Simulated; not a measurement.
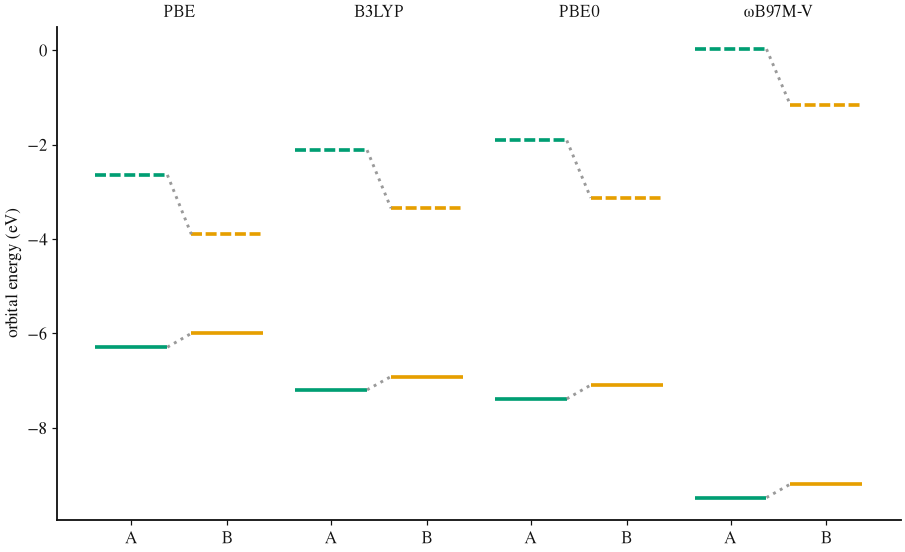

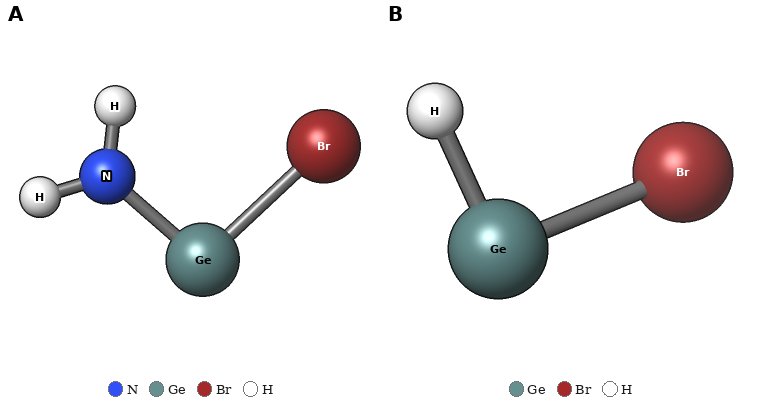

One change: A, GeNH₂Br (SMILES [NH2][Ge][Br]), becomes B, GeHBr (SMILES [GeH][Br]). NH₂ on Ge is replaced by H. HOMO (solid) and LUMO (dashed) computed in def2-TZVPP at PBE0-D4/def2-TZVP geometries, both minima by their frequencies, gas phase. Empty levels above zero depend strongly on the basis.

What does the change do to HOMO and LUMO?

PBE: the HOMO rises by 0.29 eV, the LUMO falls by 1.26 eV, and the separation goes from 3.65 to 2.10 eV. B3LYP: the HOMO rises by 0.28 eV, the LUMO falls by 1.23 eV, and the separation goes from 5.08 to 3.57 eV. PBE0: the HOMO rises by 0.29 eV, the LUMO falls by 1.22 eV, and the separation goes from 5.47 to 3.97 eV. ωB97M-V: the HOMO rises by 0.29 eV, the LUMO falls by 1.19 eV, and the separation goes from 9.50 to 8.02 eV.

Do the functionals agree on the effect?

They agree on the direction for both levels; the HOMO shift lies between 0.28 and 0.29 eV and the LUMO shift between −1.26 and −1.19 eV, while the separations themselves differ by up to 5.9 eV between functionals.
